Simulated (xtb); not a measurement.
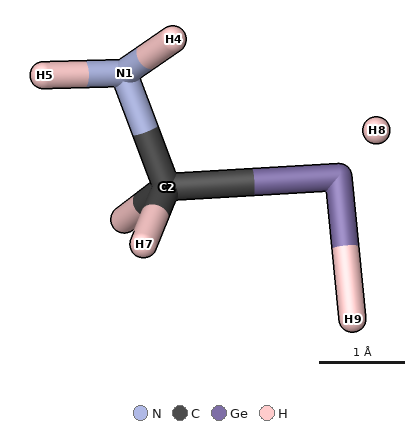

The structure (stick view, seen at a tilt; atoms are numbered from 1 in the order of the input). Sticks mark near contacts. Bond lengths as drawn: C–Ge 2.07 Å, C–H 1.10 Å, C–N 1.47 Å, Ge–H 1.72 Å and H–N 1.02 Å.

Calculation of the molecule and its ions of CH₆GeN (charge −1)

- system: CH₆GeN, charge −1
- method: GFN2-xTB (xtb 6.7.1 later snapshot)

The input (start.xyz)
```
9

N     -1.16535000     1.96909800     0.14568800
C     -0.06181000     1.89103800     1.11164800
Ge    -0.60079000     0.55689800     2.59740800
H     -1.39254000     1.00861800    -0.10098200
H     -0.86199000     2.42399800    -0.71963200
H      0.08206000     2.90405800     1.51826800
H      0.88662000     1.61784800     0.62216800
H     -0.06451000    -2.11404000     0.42063000
H      1.03320000     0.42622800     3.11190800
```

Machine: 1 thread of Arm Neoverse V2, 24 GiB of memory available, shared host.

Command:
```bash
xtb start.xyz --chrg -1 --gfn 2 --vip --wbo -P 1 > start.out
```

What the program printed
```
* xtb version 6.7.1
   ID    Z sym.   atoms
    1    7 N      1
    2    6 C      2
    3   32 Ge     3
    4    1 H      4-9

           -------------------------------------------------
          |                Calculation Setup                |
           -------------------------------------------------

          program call               : xtb start.xyz --chrg -1 --gfn 2 --vip --wbo -P 1
          coordinate file            : start.xyz
          omp threads                :                     1

molecular fragmentation (1/2 indicates fragments):
111111121
# atoms in fragment 1/2:     8     1
 fragment masses (1/2) :      103.68        1.01
CMA distance (Bohr)    :   6.609
constraining FC (au)   :  0.0500

           -------------------------------------------------
          |                 G F N 2 - x T B                 |
           -------------------------------------------------

      * Hamiltonian:
        H0-scaling (s, p, d)           1.850000    2.230000    2.230000
        zeta-weighting                 0.500000
      * Dispersion:
        s8                             2.700000
        a1                             0.520000
        a2                             5.000000
        s9                             5.000000
      * Repulsion:
        kExp                           1.500000    1.000000
        rExp                           1.000000
      * Coulomb:
        alpha                          2.000000
        third order                    shell-resolved
        anisotropic                    true
        a3                             3.000000
        a5                             4.000000
        cn-shift                       1.200000
        cn-exp                         4.000000
        max-rad                        5.000000

          ...................................................
          :                      SETUP                      :
          :.................................................:
          :  # basis functions                  24          :
          :  # atomic orbitals                  23          :
          :  # shells                           13          :
          :  # electrons                        20          :
          :  max. iterations                   250          :
          :  Hamiltonian                  GFN2-xTB          :
          :  restarted?                      false          :
          :  GBSA solvation                  false          :
          :  PC potential                    false          :
          :  electronic temp.          300.0000000     K    :
          :  accuracy                    1.0000000          :
          :  -> integral cutoff          0.2500000E+02      :
          :  -> integral neglect         0.1000000E-07      :
          :  -> SCF convergence          0.1000000E-05 Eh   :
          :  -> wf. convergence          0.1000000E-03 e    :
          :  Broyden damping             0.4000000          :
          :  net charge                         -1          :
          :  unpaired electrons                  0          :
          ...................................................

 iter      E             dE          RMSdq      gap      omega  full diag
   1    -10.1389294 -0.101389E+02  0.853E+00    1.00       0.0  T
   2    -10.2190756 -0.801463E-01  0.559E+00    2.14       1.0  T
   3    -10.2264806 -0.740494E-02  0.257E+00    1.18       1.0  T
   4    -10.2274313 -0.950708E-03  0.285E+00    0.69       1.0  T
   5    -10.2290031 -0.157183E-02  0.174E+00    0.85       1.0  T
   6     -9.8426656  0.386338E+00  0.101E+01    0.33       1.0  T
   7    -10.2292973 -0.386632E+00  0.147E+00    0.53       1.0  T
   8    -10.2318593 -0.256197E-02  0.305E-01    0.65       1.0  T
   9    -10.2319339 -0.746386E-04  0.131E-01    0.67       1.0  T
  10    -10.2319346 -0.680281E-06  0.708E-02    0.67       1.0  T
  11    -10.2319392 -0.463949E-05  0.319E-02    0.68       1.0  T
  12    -10.2319408 -0.156940E-05  0.105E-02    0.68       3.2  T
  13    -10.2319409 -0.134087E-06  0.587E-03    0.68       5.7  T
  14    -10.2319410 -0.367092E-07  0.451E-03    0.68       7.4  T
  15    -10.2319410 -0.176517E-07  0.415E-03    0.68       8.0  T
  16    -10.2319410 -0.357784E-07  0.315E-03    0.68      10.6  T
  17    -10.2319411 -0.499129E-07  0.645E-04    0.68      51.7  T
  18    -10.2319411 -0.201842E-08  0.143E-04    0.68     233.3  T

   *** convergence criteria satisfied after 18 iterations ***

         #    Occupation            Energy/Eh            Energy/eV
      -------------------------------------------------------------
         1        2.0000           -0.4739239             -12.8961
       ...           ...                  ...                  ...
         4        2.0000           -0.3759648             -10.2305
         5        2.0000           -0.3528436              -9.6014
         6        2.0000           -0.3260676              -8.8728
         7        2.0000           -0.2428160              -6.6074
         8        2.0000           -0.2387406              -6.4965
         9        2.0000           -0.2159500              -5.8763
        10        2.0000           -0.1269530              -3.4546 (HOMO)
        11        0.0000           -0.1018909              -2.7726 (LUMO)
        12                         -0.0158842              -0.4322
        13                          0.0606143               1.6494
        14                          0.1344351               3.6582
        15                          0.1465829               3.9887
       ...                                ...                  ...
        23                          0.8481746              23.0800
      -------------------------------------------------------------
                  HL-Gap            0.0250621 Eh            0.6820 eV
             Fermi-level           -0.1144220 Eh           -3.1136 eV

 SCC (total)                   0 d,  0 h,  0 min,  0.003 sec
 SCC setup                      ...        0 min,  0.000 sec (  1.463%)
 Dispersion                     ...        0 min,  0.000 sec (  0.761%)
 classical contributions        ...        0 min,  0.000 sec (  0.157%)
 integral evaluation            ...        0 min,  0.000 sec ( 10.875%)
 iterations                     ...        0 min,  0.002 sec ( 66.752%)
 molecular gradient             ...        0 min,  0.001 sec ( 18.155%)
 printout                       ...        0 min,  0.000 sec (  1.546%)

         :::::::::::::::::::::::::::::::::::::::::::::::::::::
         ::                     SUMMARY                     ::
         :::::::::::::::::::::::::::::::::::::::::::::::::::::
         :: total energy             -10.152351130088 Eh    ::
         :: gradient norm              0.028802050656 Eh/a0 ::
         :: HOMO-LUMO gap              0.681974659591 eV    ::
         ::.................................................::
         :: SCC energy               -10.231935520530 Eh    ::
         :: -> isotropic ES            0.144095916343 Eh    ::
         :: -> anisotropic ES          0.002032152489 Eh    ::
         :: -> anisotropic XC          0.007259494718 Eh    ::
         :: -> dispersion             -0.015483170655 Eh    ::
         :: repulsion energy           0.079584390443 Eh    ::
         :: add. restraining           0.000000000000 Eh    ::
         :: total charge              -1.000000000000 e     ::
         :::::::::::::::::::::::::::::::::::::::::::::::::::::

           -------------------------------------------------
          |        vertical delta SCC IP calculation        |
           -------------------------------------------------

 iter      E             dE          RMSdq      gap      omega  full diag
   1     -9.9579629 -0.995796E+01  0.461E+00    0.68       0.0  T
   2     -9.9686931 -0.107302E-01  0.367E+00    1.67       1.0  T
   3     -9.8488034  0.119890E+00  0.433E+00    2.68       1.0  T
   4     -9.9592180 -0.110415E+00  0.283E+00    0.96       1.0  T
   5     -9.9652827 -0.606472E-02  0.211E+00    1.47       1.0  T
   6     -9.9685906 -0.330794E-02  0.156E+00    1.99       1.0  T
   7     -9.9688449 -0.254313E-03  0.142E+00    2.01       1.0  T
   8     -9.9720046 -0.315962E-02  0.828E-01    2.43       1.0  T
   9     -9.9706736  0.133099E-02  0.101E+00    2.32       1.0  T
  10     -9.9700160  0.657581E-03  0.104E+00    2.26       1.0  T
  11     -9.8444319  0.125584E+00  0.407E+00    2.55       1.0  T
  12     -9.8483510 -0.391910E-02  0.405E+00    2.56       1.0  T
  13     -9.9730185 -0.124668E+00  0.719E-01    2.48       1.0  T
  14     -9.9740138 -0.995280E-03  0.601E-01    2.50       1.0  T
  15     -9.9744666 -0.452857E-03  0.544E-01    2.51       1.0  T
  16     -9.9767183 -0.225170E-02  0.161E-01    2.56       1.0  T
  17     -9.9764983  0.220025E-03  0.204E-01    2.54       1.0  T
  18     -9.9763619  0.136407E-03  0.361E-01    2.57       1.0  T
  19     -9.9768828 -0.520910E-03  0.120E-01    2.56       1.0  T
  20     -9.9766782  0.204577E-03  0.219E-01    2.56       1.0  T
  21     -9.9768613 -0.183030E-03  0.118E-01    2.55       1.0  T
  22     -9.9768959 -0.346252E-04  0.826E-02    2.55       1.0  T
  23     -9.9769192 -0.232724E-04  0.465E-02    2.55       1.0  T
  24     -9.9769275 -0.835161E-05  0.232E-02    2.55       1.4  T
  25     -9.9769298 -0.230151E-05  0.104E-02    2.54       3.2  T
  26     -9.9769304 -0.593148E-06  0.253E-03    2.54      13.2  T
  27     -9.9769305 -0.452449E-07  0.386E-04    2.54      86.4  T
  28     -9.9769305 -0.487216E-09  0.744E-05    2.54     447.8  T
     SCC iter.                  ...        0 min,  0.003 sec
     gradient                   ...        0 min,  0.001 sec
------------------------------------------------------------------------
empirical IP shift (eV):    4.8455
delta SCC IP (eV):    2.0937
------------------------------------------------------------------------
           -------------------------------------------------
          |                Property Printout                |
           -------------------------------------------------

    * Orbital Energies and Occupations

         #    Occupation            Energy/Eh            Energy/eV
      -------------------------------------------------------------
         1        2.0000           -0.6443851             -17.5346
         2        2.0000           -0.6205985             -16.8873
         3        2.0000           -0.5722421             -15.5715
         4        2.0000           -0.5245027             -14.2724
         5        2.0000           -0.5095234             -13.8648
         6        2.0000           -0.4772452             -12.9865
         7        2.0000           -0.4040160             -10.9938
         8        2.0000           -0.3935648             -10.7094
         9        1.8880           -0.3777765             -10.2798
        10        1.1120           -0.3738432             -10.1728 (HOMO)
        11                         -0.2803523              -7.6288 (LUMO)
        12                         -0.1868444              -5.0843
        13                         -0.1146002              -3.1184
        14                         -0.0451540              -1.2287
        15                         -0.0264564              -0.7199
        16                          0.0190032               0.5171
        17                          0.1027003               2.7946
        18                          0.1249235               3.3993
        19                          0.1955722               5.3218
        20                          0.2227473               6.0613
        21                          0.2550584               6.9405
       ...                                ...                  ...
        23                          0.6770303              18.4229
      -------------------------------------------------------------
                  HL-Gap            0.0934909 Eh            2.5440 eV
             Fermi-level           -0.3514538 Eh           -9.5635 eV

     #   Z          covCN         q      C6AA      α(0)
     1   7          2.639    -0.319    28.209     7.888
     2   6          3.612    -0.071    22.406     6.833
     3  32          1.655     0.298   249.726    33.054
     4   1          0.860     0.146     1.427     1.872
     5   1          0.859     0.143     1.451     1.887
     6   1          0.923     0.043     2.414     2.430
     7   1          0.923     0.037     2.494     2.469
     8   1          0.000    -0.130    16.743     7.482
     9   1          0.781    -0.147     7.719     4.372

 Mol. C6AA /au·bohr⁶  :       1431.116833
 Mol. C8AA /au·bohr⁸  :      58853.697871
 Mol. α(0) /au        :         68.286650

Wiberg/Mayer (AO) data.
largest (>0.10) Wiberg bond orders for each atom

 ---------------------------------------------------------------------------
     #   Z sym  total        # sym  WBO       # sym  WBO       # sym  WBO
 ---------------------------------------------------------------------------
     1   7      3.020 --     2      1.022     4      0.960     5      0.959
     2   6      3.897 --     1      1.022     3      0.951     6      0.949
                             7      0.934
     3  32      2.159 --     2      0.951     9      0.920     8      0.137
     4   1      0.979 --     1      0.960
     5   1      0.975 --     1      0.959
     6   1      0.998 --     2      0.949
     7   1      0.983 --     2      0.934
     8   1      0.192 --     3      0.137
     9   1      0.965 --     3      0.920
 ---------------------------------------------------------------------------

Topologies differ in total number of bonds
Writing topology from bond orders to xtbtopo.mol

molecular dipole:
                 x           y           z       tot (Debye)
 q only:       -0.449       0.550       0.203
   full:       -0.402       0.602      -0.125       1.868
molecular quadrupole (traceless):
                xx          xy          yy          xz          yz          zz
 q only:       -0.407       0.626      -3.068      -3.969       0.382       3.475
  q+dip:       -0.492       2.209      -2.263      -5.354       0.173       2.755
   full:       -1.767       1.936      -1.665      -5.217       1.255       3.433

           -------------------------------------------------
          | TOTAL ENERGY               -9.897340526744 Eh   |
          | GRADIENT NORM               0.026888257933 Eh/α |
          | HOMO-LUMO GAP               2.544017901115 eV   |
           -------------------------------------------------

------------------------------------------------------------------------
------------------------------------------------------------------------
 total:
 *  cpu-time:     0 d,  0 h,  0 min,  0.013 sec
 * ratio c/w:     1.000 speedup
 SCF:
 *  cpu-time:     0 d,  0 h,  0 min,  0.007 sec
 * ratio c/w:     1.000 speedup
```

Standard error
```
normal termination of xtb
```

Key numbers

- outcome: converged
- electrons treated: 20
- total energy: −10.152351 hartree
- dispersion energy: −0.015483 hartree
- basis functions: 24
- peak memory: 0.076 GiB
